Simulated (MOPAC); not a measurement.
## SiHCl3: frequency calculation

System: SiHCl3, SMILES Cl[SiH](Cl)Cl.
Method: PM6-DH2, closed shell, dispersion DH2 (MOPAC 23.2.5).

The geometry was optimised with PM6-DH2.

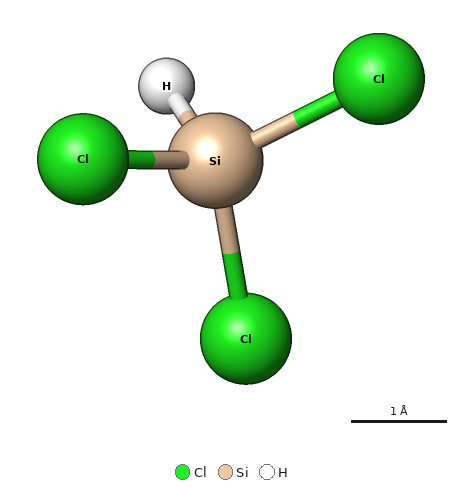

The structure (ball-and-stick view, seen at a tilt). Bond lengths as drawn: Cl–Si 2.02 Å and H–Si 1.44 Å.

The input (mol.mop)
```
THERMO(200,600,200) FORCE PM6-DH2 THREADS=1 AUX(PRECISION=6)
Cl3HSi frequencies

Cl     1.683904 1    -0.569482 1     0.910570 1
Si    -0.049370 1    -0.002723 1     0.038508 1
Cl    -0.003462 1     1.950979 1    -0.478182 1
Cl    -0.483896 1    -1.170215 1    -1.553358 1
H     -1.104276 1    -0.174658 1     1.008212 1
```

Machine: 1 thread of Arm Neoverse N1, 54 GiB of memory available, shared host.

Launch command:
```bash
mopac mol.mop
```

The program's output
```
MOPAC v23.2.5
PM6-DH2 CALCULATION RESULTS

 *  PM6-DH2    - CORRECT DISPERSION AND HYDROGEN BOND TERMS USING PM6-DH2
 *  FORCE      - FORCE CALCULATION SPECIFIED
 *  THREADS=1  - MULTI-THREADING NOT USED
 *  AUX        - OUTPUT AUXILIARY INFORMATION
 *  THERMO     - THERMODYNAMIC QUANTITIES TO BE CALCULATED
THERMO(200,600,200) FORCE PM6-DH2 THREADS=1 AUX(PRECISION=6)
 Cl3HSi frequencies

   ATOM   CHEMICAL          X               Y               Z
  NUMBER   SYMBOL      (ANGSTROMS)     (ANGSTROMS)     (ANGSTROMS)

     1      Cl          1.68390400  *  -0.56948200  *   0.91057000  *
     2      Si         -0.04937000  *  -0.00272300  *   0.03850800  *
     3      Cl         -0.00346200  *   1.95097900  *  -0.47818200  *
     4      Cl         -0.48389600  *  -1.17021500  *  -1.55335800  *
     5       H         -1.10427600  *  -0.17465800  *   1.00821200  *

          CARTESIAN COORDINATES

    NO.       ATOM           X           Y           Z

     1        Cl          1.6839     -0.5695      0.9106
     2        Si         -0.0494     -0.0027      0.0385
     3        Cl         -0.0035      1.9510     -0.4782
     4        Cl         -0.4839     -1.1702     -1.5534
     5         H         -1.1043     -0.1747      1.0082

           Empirical Formula: H Cl3 Si  =     5 atoms

      MOLECULAR POINT GROUP   :   C3v

      RHF CALCULATION, NO. OF DOUBLY OCCUPIED LEVELS = 13

          *********************************************
          *                                           *
          *                 WARNING                   *
          *                                           *
          *********************************************

          Dispersion parameters missing for Silicon

          *********************************************
          *                                           *
          *              END OF WARNING               *
          *                                           *
          *********************************************

          HEAT OF FORMATION =    -113.048719 KCALS/MOLE

          CARTESIAN COORDINATE DERIVATIVES

   NUMBER  ATOM         X            Y            Z

     1      Cl      0.007385     0.007753     0.000438
     2      Si     -0.014772    -0.007356     0.003302
     3      Cl     -0.003177    -0.003466     0.006010
     4      Cl      0.002646     0.010187    -0.016146
     5       H      0.007905    -0.007130     0.006388

 DIPOLE           X         Y         Z       TOTAL
 POINT-CHG.     0.452    -0.661    -1.256     1.489
 HYBRID        -0.267     0.390     0.742     0.880
 SUM            0.184    -0.271    -0.514     0.609

          GRADIENT NORM =   0.03134

          TIME FOR SCF CALCULATION =    0.02

          TIME FOR DERIVATIVES     =    0.00

          MOLECULAR WEIGHT =  135.45

          ROTATIONAL CONSTANTS IN CM(-1)

          A =    0.08053010   B =    0.08050680   C =    0.04272372

           PRINCIPAL MOMENTS OF INERTIA IN UNITS OF 10**(-40)*GRAM-CM**2

          A =      347.6061   B =      347.7067   C =      655.2041

          ORIENTATION OF MOLECULE IN FORCE CALCULATION

    NO.       ATOM         X         Y         Z

     1         Cl      -1.8786   -0.2088   -0.3971
     2         Si       0.1428   -0.2088   -0.3971
     3         Cl       0.8741    1.6757   -0.3971
     4         Cl       0.8748   -1.2774    1.1547
     5          H       0.5808   -0.8486   -1.6143

    FIRST DERIVATIVES WILL BE USED IN THE CALCULATION OF SECOND DERIVATIVES

          ESTIMATED TIME TO COMPLETE CALCULATION =        0.47 SECONDS

    FOR POINT-GROUP C3v  THERE ARE   6 UNIQUE SYMMETRY FUNCTIONS.

 STEP:   1 TIME =     0.02 SECS, INTEGRAL =      0.02 TIME LEFT: 172799.97
 STEP:   2 TIME =     0.02 SECS, INTEGRAL =      0.04 TIME LEFT: 172799.95
 STEP:   3 TIME =     0.02 SECS, INTEGRAL =      0.05 TIME LEFT: 172799.93
 STEP:   4 TIME =     0.02 SECS, INTEGRAL =      0.07 TIME LEFT: 172799.91
 STEP:   5 TIME =     0.02 SECS, INTEGRAL =      0.09 TIME LEFT: 172799.89
 STEP:   6 TIME =     0.02 SECS, INTEGRAL =      0.11 TIME LEFT: 172799.88
 STEP:   7                       INTEGRAL =      0.11 TIME LEFT: 172799.88
 STEP:   8                       INTEGRAL =      0.11 TIME LEFT: 172799.88
 STEP:   9                       INTEGRAL =      0.11 TIME LEFT: 172799.88
 STEP:  10                       INTEGRAL =      0.11 TIME LEFT: 172799.88
 STEP:  11                       INTEGRAL =      0.11 TIME LEFT: 172799.88
 STEP:  12                       INTEGRAL =      0.11 TIME LEFT: 172799.88
 STEP:  13 TIME =     0.02 SECS, INTEGRAL =      0.12 TIME LEFT: 172799.86
 STEP:  14 TIME =     0.02 SECS, INTEGRAL =      0.14 TIME LEFT: 172799.84
 STEP:  15 TIME =     0.02 SECS, INTEGRAL =      0.16 TIME LEFT: 172799.82

(To convert to Hartree/Bohr^2, multiply by (10^(-21) x N x a0^2)/(4.184 x 627.51) =  0.0642)

           FORCE MATRIX IN MILLIDYNES/ANGSTROM

                 Cl  1      Si  2      Cl  3      Cl  4       H  5
 ------------------------------------------------------------------
    Cl    1   2.488515
    Si    2   2.327861   6.652392
    Cl    3   0.108310   2.327680   2.488515
    Cl    4   0.108209   2.327904   0.108209   2.488515
     H    5   0.173981   2.645590   0.174400   0.174260   2.734602

          HEAT OF FORMATION =    -113.048719 KCALS/MOLE

          ZERO POINT ENERGY       8.134 KCAL/MOL

           NORMAL COORDINATE ANALYSIS (Total motion = 1 Angstrom)

   Root No.       1         2         3         4         5         6         7         8

                 1 E       1 E       1 A1      2 A1      2 E       2 E       3 E       3 E

                 125.9     125.9     197.3     411.1     554.6     554.6     777.6     777.6

           1   -0.0733   -0.1317   -0.1119    0.1728   -0.1347   -0.0543    0.0054    0.0026
           2    0.1743   -0.1385   -0.0521   -0.0069    0.0039   -0.0006    0.0028    0.0059
           3   -0.1346   -0.0045   -0.0990   -0.0131    0.0055    0.0034    0.0097    0.0023
           4   -0.0670   -0.1205   -0.0807   -0.0739    0.2165    0.0873   -0.0502   -0.0243
           5   -0.1220    0.0444    0.1178    0.1079   -0.0506    0.2103    0.0152   -0.0502
           6    0.0400   -0.0666    0.2243    0.2053    0.1044   -0.0791   -0.0260    0.0177
           7   -0.0919    0.2032    0.0890   -0.0561   -0.0085   -0.0479    0.0043    0.0066
           8   -0.1262   -0.0815    0.0855   -0.1636   -0.0175   -0.1333   -0.0012    0.0038
           9    0.0675    0.1165   -0.0990   -0.0131   -0.0019   -0.0061    0.0014   -0.0098
          10    0.2212    0.0292    0.0890   -0.0561   -0.0404    0.0282    0.0079   -0.0007
          11    0.0538    0.1829   -0.1300    0.0820    0.0565   -0.0444   -0.0069    0.0078
          12    0.0337   -0.0563    0.0142   -0.1421   -0.0922    0.0698   -0.0020    0.0014
          13   -0.1031   -0.1855   -0.0787   -0.0717    0.4270    0.1721    0.7844    0.3798
          14   -0.1877    0.0683    0.1150    0.1048   -0.0997    0.4147   -0.2369    0.7846
          15    0.0615   -0.1026    0.2189    0.1994    0.2060   -0.1560    0.4066   -0.2756

   Root No.       9

                 3 A1

                2165.3

           1    0.0001
           2   -0.0001
           3   -0.0001
           4    0.0103
           5   -0.0150
           6   -0.0286
           7    0.0000
           8   -0.0001
           9   -0.0001
          10    0.0000
          11   -0.0001
          12   -0.0002
          13   -0.2929
          14    0.4279
          15    0.8144

           MASS-WEIGHTED COORDINATE ANALYSIS (NORMAL COORDINATES)

   Root No.       1         2         3         4         5         6         7         8

                 1 E       1 E       1 A1      2 A1      2 E       2 E       3 E       3 E

                 125.9     125.9     197.3     411.1     554.6     554.6     777.6     777.6

           1   -0.1875   -0.3359   -0.3067    0.4638   -0.4583   -0.1887    0.0327    0.0160
           2    0.4440   -0.3541   -0.1427   -0.0184    0.0133   -0.0021    0.0171    0.0361
           3   -0.3433   -0.0110   -0.2716   -0.0352    0.0188    0.0117    0.0591    0.0144
           4   -0.1525   -0.2735   -0.1969   -0.1765    0.6555    0.2697   -0.2727   -0.1335
           5   -0.2767    0.1012    0.2876    0.2578   -0.1535    0.6489    0.0836   -0.2732
           6    0.0905   -0.1515    0.5473    0.4907    0.3164   -0.2439   -0.1420    0.0955
           7   -0.2335    0.5190    0.2440   -0.1506   -0.0288   -0.1662    0.0260    0.0406
           8   -0.3220   -0.2075    0.2343   -0.4391   -0.0593   -0.4624   -0.0074    0.0232
           9    0.1724    0.2970   -0.2715   -0.0351   -0.0065   -0.0212    0.0090   -0.0602
          10    0.5642    0.0738    0.2441   -0.1507   -0.1377    0.0978    0.0480   -0.0043
          11    0.1378    0.4666   -0.3565    0.2201    0.1924   -0.1539   -0.0424    0.0476
          12    0.0858   -0.1437    0.0389   -0.3816   -0.3139    0.2419   -0.0125    0.0084
          13   -0.0445   -0.0798   -0.0364   -0.0325    0.2449    0.1008    0.8067    0.3948
          14   -0.0807    0.0295    0.0532    0.0474   -0.0574    0.2424   -0.2474    0.8080
          15    0.0264   -0.0442    0.1012    0.0902    0.1182   -0.0911    0.4201   -0.2825

   Root No.       9

                 3 A1

                2165.3

           1    0.0006
           2   -0.0005
           3   -0.0009
           4    0.0553
           5   -0.0808
           6   -0.1539
           7    0.0002
           8   -0.0007
           9   -0.0009
          10    0.0002
          11   -0.0003
          12   -0.0011
          13   -0.2983
          14    0.4357
          15    0.8294

          DESCRIPTION OF VIBRATIONS

 VIBRATION          2    1E          ATOM PAIR     ENERGY CONTRIBUTION    RADIAL
 FREQUENCY           125.88         Si2 -- Cl3         +36.0% (142.8%)      0.0%
 TRANSITION DIPOLE   0.6839         Si2 -- H 5         +25.6% (120.3%)      0.0%
 TRAVEL (Ang.)       0.2298         Si2 -- Cl4         +19.5% (105.1%)      1.5%
 REDUCED MASS       10.1402         Cl1 -- Si2         +18.9% (103.5%)      1.7%
 EFFECTIVE MASS     41.2053
 FORCE CONSTANT      0.0947

 VIBRATION          3    1A1         ATOM PAIR     ENERGY CONTRIBUTION    RADIAL
 FREQUENCY           197.26         Si2 -- Cl4         +30.0% (158.6%)      1.4%
 TRANSITION DIPOLE   1.1798         Cl1 -- Si2         +30.0% (158.6%)      1.4%
 TRAVEL (Ang.)       0.1977         Si2 -- Cl3         +30.0% (158.6%)      1.4%
 REDUCED MASS        8.7455         Si2 -- H 5         +10.1% ( 92.3%)    100.0%
 EFFECTIVE MASS     62.7693
 FORCE CONSTANT      0.2005

 VIBRATION          4    2A1         ATOM PAIR     ENERGY CONTRIBUTION    RADIAL
 FREQUENCY           411.09         Si2 -- Cl4         +31.1% ( 85.6%)     53.7%
 TRANSITION DIPOLE   2.6287         Cl1 -- Si2         +31.1% ( 85.6%)     53.7%
 TRAVEL (Ang.)       0.1413         Si2 -- Cl3         +31.1% ( 85.6%)     53.8%
 REDUCED MASS        8.2115         Si2 -- H 5          +6.7% ( 39.7%)    100.0%
 EFFECTIVE MASS     37.8903
 FORCE CONSTANT      0.8176

 VIBRATION          6    2E          ATOM PAIR     ENERGY CONTRIBUTION    RADIAL
 FREQUENCY           554.58         Si2 -- Cl3         +35.5% ( 88.9%)     96.6%
 TRANSITION DIPOLE   3.6108         Si2 -- Cl4         +25.2% ( 74.9%)     59.4%
 TRAVEL (Ang.)       0.1050         Cl1 -- Si2         +21.3% ( 68.9%)     30.0%
 REDUCED MASS       11.0246         Si2 -- H 5         +18.1% ( 63.5%)      0.0%
 EFFECTIVE MASS     29.7072
 FORCE CONSTANT      1.9977

 VIBRATION          8    3E          ATOM PAIR     ENERGY CONTRIBUTION    RADIAL
 FREQUENCY           777.56         Si2 -- H 5         +88.6% ( 99.0%)      0.0%
 TRANSITION DIPOLE   1.1428         Si2 -- Cl3          +4.0% ( 21.1%)     80.8%
 TRAVEL (Ang.)       0.2825         Si2 -- Cl4          +3.7% ( 20.3%)     28.3%
 REDUCED MASS        1.0868         Cl1 -- Si2          +3.7% ( 20.1%)     17.9%
 EFFECTIVE MASS      2.8846
 FORCE CONSTANT      0.3872

 VIBRATION          9    3A1         ATOM PAIR     ENERGY CONTRIBUTION    RADIAL
 FREQUENCY          2165.33         Si2 -- H 5         +99.5% (100.0%)    100.0%
 TRANSITION DIPOLE   0.0664         Si2 -- Cl3          +0.2% (  4.0%)      9.1%
 TRAVEL (Ang.)       0.1789         Cl1 -- Si2          +0.2% (  4.0%)      9.1%
 REDUCED MASS        0.9730         Si2 -- Cl4          +0.2% (  4.0%)      9.1%
 EFFECTIVE MASS      1.3249
 FORCE CONSTANT      2.6880

      SYMMETRY NUMBER FOR POINT-GROUP C3v =  3

          SYSTEM IS A GROUND STATE

 Cl3HSi frequencies

          MOLECULE IS NOT LINEAR

          THERE ARE  9 GENUINE VIBRATIONS IN THIS SYSTEM
          THIS THERMODYNAMICS CALCULATION IS LIMITED TO
          MOLECULES WHICH HAVE NO INTERNAL ROTATIONS

                    CALCULATED THERMODYNAMIC PROPERTIES
                                          *
   TEMP. (K)   PARTITION FUNCTION   H.O.F.    ENTHALPY  HEAT CAPACITY ENTROPY
                                   KCAL/MOL   CAL/MOLE    CAL/K/MOL  CAL/K/MOL

 298.00  VIB.     0.1100D+02                  1743.0686    10.7835    10.6147
         ROT.     0.1058D+06                   888.2803     2.9808    25.9717
         INT.     0.1164D+07                  2631.3489    13.7643    36.5864
         TRA.     0.1524D+28                  1480.4672     4.9680    40.6203
         TOT.                     -113.049    4111.8160    18.7323    77.2067

 200.00  VIB.     0.4101D+01                   809.3816     8.0847     6.8513
         ROT.     0.5818D+05                   596.1613     2.9808    24.7830
         INT.     0.2386D+06                  1405.5429    11.0655    31.6343
         TRA.     0.8380D+27                   993.6021     4.9680    38.6392
         TOT.                     -114.761    2399.1450    16.0335    70.2735

 400.00  VIB.     0.2922D+02                  2940.6624    12.5580    14.0582
         ROT.     0.1646D+06                  1192.3226     2.9808    26.8492
         INT.     0.4808D+07                  4132.9850    15.5388    40.9073
         TRA.     0.2370D+28                  1987.2043     4.9680    42.0827
         TOT.                     -111.040    6120.1892    20.5068    82.9901

 600.00  VIB.     0.1623D+03                  5665.4524    14.4655    19.5562
         ROT.     0.3023D+06                  1788.4838     2.9808    28.0578
         INT.     0.4907D+08                  7453.9362    17.4463    47.6140
         TRA.     0.4354D+28                  2980.8064     4.9680    44.0971
         TOT.                     -106.726   10434.7426    22.4143    91.7111

   *: NOTE: HEATS OF FORMATION ARE RELATIVE TO THE
            ELEMENTS IN THEIR STANDARD STATE AT 298K
              (=  Standard Enthalpy of Formation).

            Hvib:  Zero-point energy is not included.
                   frequencies of less than zero cm-1 are not included.
            Hrot = (3/2)RT
            Htra = (3/2)RT + pV = (5/2)RT

            Heat capacity is Cp, not Cv

           FORCE CONSTANT IN CARTESIAN COORDINATES (Millidynes/A)

    ATOM   CHEMICAL       X               Y               Z
   NUMBER   SYMBOL  FORCE CONSTANT  FORCE CONSTANT  FORCE CONSTANT

      1      Cl        2.479693        0.145858        0.152712
      2      Si        3.854825        3.848440        3.816920
      3      Cl        0.447648        2.177904        0.152711
      4      Cl        0.448134        0.793418        1.536711
      5       H        0.550434        0.796697        2.012347

 *                    *
 * JOB ENDED NORMALLY *
 *                    *

 TOTAL JOB TIME:             0.19 SECONDS

 == MOPAC DONE ==
```

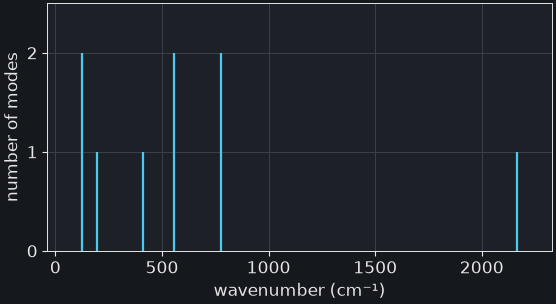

Harmonic vibrational wavenumbers from the force constants; neighbouring modes closer than 9 cm⁻¹ are counted in one stick. 9 modes from 126 to 2165 cm⁻¹, none imaginary.

Summary

| quantity | value |
| --- | --- |
| outcome | converged |
| heat of formation | −113.05 kcal/mol |
| basis functions | 37 |
| zero-point energy | 0.012962 hartree |
| wavenumbers, lowest and highest | 126 and 2165 cm⁻¹ |
| peak memory | 0.073 GiB |

Notes

MOPAC's energies along a path are heats of formation.
